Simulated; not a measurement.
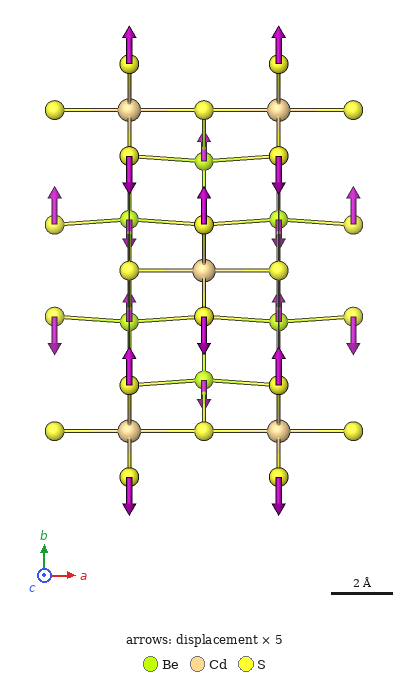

This is a relaxation of crystalline Be2CdS3 (a generated structure, set up in Cmmm) (coarse preliminary run). The starting structure is drawn; purple arrows show the displacements (the part carried along by the change of the cell is left out), 5 times their true length.

The picture is a ball-and-stick view of the conventional cell (2 times the calculation's cell), seen along the c axis. Lengths and directions refer to the drawn axes.

These are results of an electronic-structure code, DFT PBE, scalar-relativistic, plane waves, PAW, not measurements. (plane-wave cutoff 420 eV; k-point mesh 4 × 4 × 4; occupations gaussian; smearing width 0.1 eV; no spin polarisation; cell and atoms relaxed; force threshold 0.04 eV/Å; at most 70 steps)

Question: Describe the change and its energy.

Answer: The largest moves relative to the cell, 0.26 Å, are those of S atoms. By element the largest moves are S 0.26 Å, Be 0.21 Å. Cd stays in place. Cell: a 4.952 → 5.418 Å (+9.4 %), b 10.647 → 10.320 Å (−3.1 %), c 3.886 → 3.755 Å (−3.4 %). Volume +2.5 %. Some distances before and after: Be–S 2.482 → 2.726 Å, Cd–S 2.476 → 2.709 Å, Be–S 2.581 → 2.363 Å, Be–S 2.102 → 1.990 Å. Bond angles that change, for instance: Cd–S–Cd 103.8° → 94.5°, S–Cd–S 103.8° → 94.5°, S–Cd–S 76.2° → 85.5°. The space group stays Cmmm (No. 65). Over 6 accepted moves (7 points after the start) the energy falls by 0.927 eV per cell of the calculation. The largest force component goes from 3.2 to 0.0074 eV/Å. Pressure: 5.26 GPa at the start and −0.02 GPa at the end. At 1 point the geometry stayed and the basis and grid were re-selected for the new cell (energy shift of 0.8 meV per cell of the calculation at most each time). The run took 20 s on 1 thread of Intel(R) Xeon(R) Platinum 8488C (Sapphire Rapids), on a shared host, peak memory 0.47 GiB.
